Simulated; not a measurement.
# BFH2S2: the cost of one run

All numbers below are computed with an electronic-structure code (RKS PBE-D4/6-31G).

## (1) Starting point

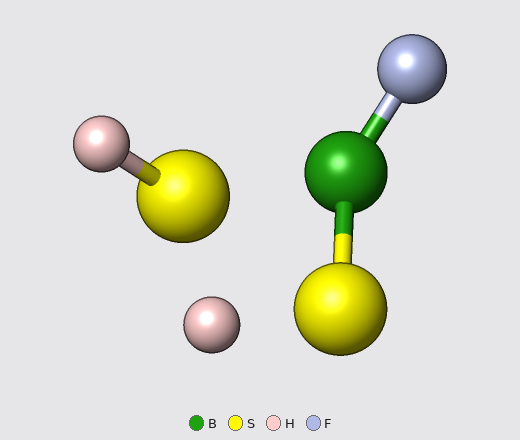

The starting structure, seen from a free direction (boron green, sulfur yellow, hydrogen pink, fluorine light blue).

Structure file:

```xyz
6

B    -0.7895    0.4229   -0.2387
S     0.4201   -0.8815    1.0652
S    -0.0636    0.1841   -1.7751
H     0.8581   -0.8879   -0.6749
F    -1.7486    1.0953    0.3167
H     1.3235    0.0672    1.3068
```

## (2) Pulling towards end A

Springs on the bonds that form and break draw the guess towards this end; the thresholds are loose.

Contents of input.yaml:

```yaml
crystal:
  periodic: [false, false, false]
  atoms:
    - { symbol: B, position_ang: [-0.7895, 0.4229, -0.2387] }
    - { symbol: S, position_ang: [0.4201, -0.8815, 1.0652] }
    - { symbol: S, position_ang: [-0.0636, 0.1841, -1.7751] }
    - { symbol: H, position_ang: [0.8581, -0.8879, -0.6749] }
    - { symbol: F, position_ang: [-1.7486, 1.0953, 0.3167] }
    - { symbol: H, position_ang: [1.3235, 0.0672, 1.3068] }
basis:
  gaussian: { orbitals: "6-31G" }
hamiltonian:
  xc: pbe
  dispersion: d4
relax:
  f_tol: 0.15
  max_steps: 25
  restrain:
    - { distance: [3, 1], at: 2.66, k: 30.0 }
    - { distance: [0, 1], at: 1.89, k: 30.0 }
    - { distance: [3, 2], at: 1.36, k: 30.0 }
```

Launch:

```bash
$ dft run input.yaml --threads 1 --pin off --max-ram 2048MiB --backend cpu --events-out ev --progress --plain --runs-dir out
```

Q: Estimate wall time and peak memory on 1 thread of an Arm CPU, shared host.

About 34 s, with a peak of 0.12 GiB.
